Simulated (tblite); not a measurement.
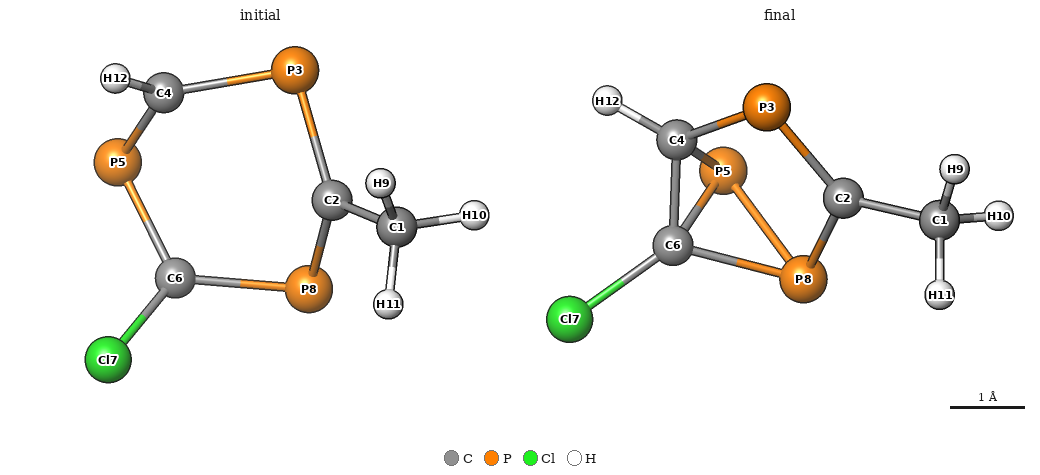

The structure of C₄H₄ClP₃ before (left) and after (right) a relaxation, at one scale.

A ball-and-stick model, seen at a tilt.

Level of theory: tblite, GFN2-xTB geometry optimisation, gas phase. 

Q: Summarise the run.

A: P3 moves most after the best rigid fit: 1.39 Å. By element the largest moves are P 1.39 Å, Cl 1.03 Å, H 0.99 Å, C 0.76 Å. Among the contacts that change: C4–C6 2.692 → 1.485 Å, P5–P8 3.166 → 2.206 Å, C4–P8 3.460 → 2.620 Å, P3–C6 3.445 → 2.827 Å. New bonds form: C4–C6 (2.69 → 1.48 Å). Among the angles between lasting bonds that change: C4–P5–C6 94.6° → 46.6°, P5–C6–P8 119.5° → 73.3°, P5–C6–Cl7 118.8° → 130.0°. Among other motions, torsion angles change about C2–P3 by about 55°, C2–P8 by about 35°, C1–C2 by about 30°. Over 86 geometry steps the energy falls by 5.152 eV.
